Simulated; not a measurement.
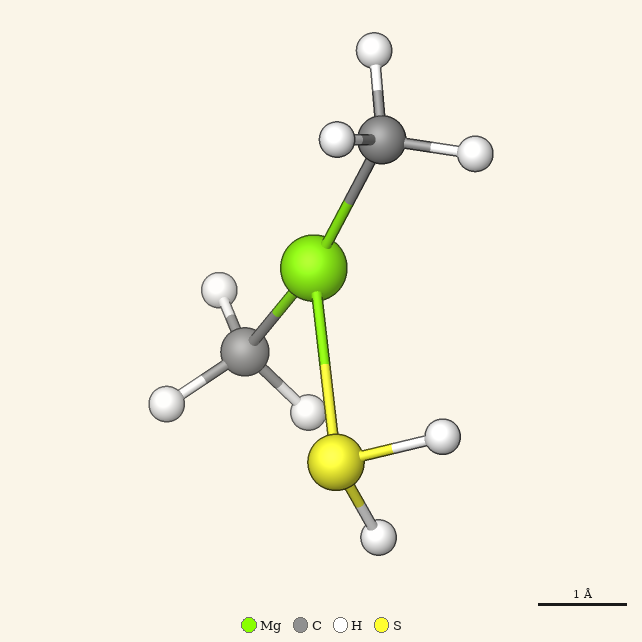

Every bond is drawn as one stick, whatever its order.

Computed geometry: PBE0-D4/def2-TZVP optimisation.

Description:

The molecule is C2H8MgS. The point group is Cs. Coordination: 1 Mg T-shaped; 2 C tetrahedral; 1 S trigonal pyramidal.

Run time: the PBE0-D4/def2-TZVP run behind this (12 atoms in its input) needed 72 s on 4 threads of virtual AMD Turin. The host was shared with other jobs. The program was a development build.
